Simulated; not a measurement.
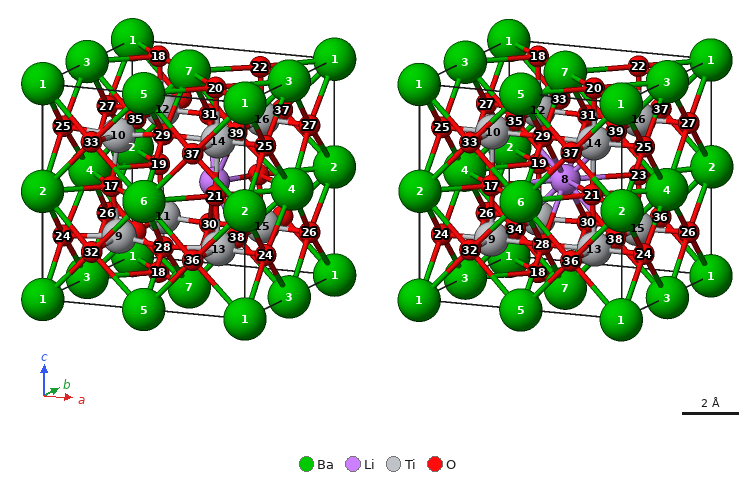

Two geometries of a defect cell of composition Ba$_{7}$LiTi$_{8}$O$_{23}$ (cell charge −1), drawn at one scale. One is the start of a relaxation, the other its converged end. The picture is a ball-and-stick view of the cell of the calculation (origin shifted), seen slightly off an axis.

The calculation used an electronic-structure code, DFT, PBEsol, PAW, plane waves. (plane-wave cutoff 420 eV; k-point mesh 1 × 1 × 1; mesh shifted by (0.25, 0.25, 0.25); no spin polarisation; atoms relaxed in a fixed cell; force threshold 0.03 eV/Å; at most 80 steps)

Which of the two is the end point?

The left one is the relaxed one. The energy falls by 1.416 eV per cell of the calculation in 15 geometry steps. The largest force component goes from 1.8 to 0.024 eV/Å. The atom that moves furthest is Li8 (1.00 Å along +a). By element the largest moves are Li 1.00 Å, Ti 0.20 Å, O 0.14 Å, Ba 0.09 Å. The lattice vectors keep their values. Among the contacts that change: Ba4–Li8 3.977 → 3.036 Å, Li8–O17 2.839 → 3.761 Å, Li8–O35 2.803 → 3.693 Å, Li8–O34 2.832 → 3.700 Å. Among the angles between lasting bonds that change: Ti9–O17–Ti10 178.4° → 163.1°, O33–Ti10–O35 179.1° → 165.9°, O32–Ti9–O34 178.3° → 165.7°.

Limits of the set-up: the periodic images lie only 7.9 Å apart, so the values are limited by the cell's size; the cell is charged, on a uniform background, and energies carry no finite-size correction.

Cost: the PBEsol relaxation behind this (39 atoms in its input) took 70 s of wall time on 7 threads of Arm Neoverse V2. Command: `dft run in.yaml --threads 7 --pin off --max-ram 13300MiB --runs-dir r --events-out ev --progress --plain`. The host was shared, and the program was a development build.
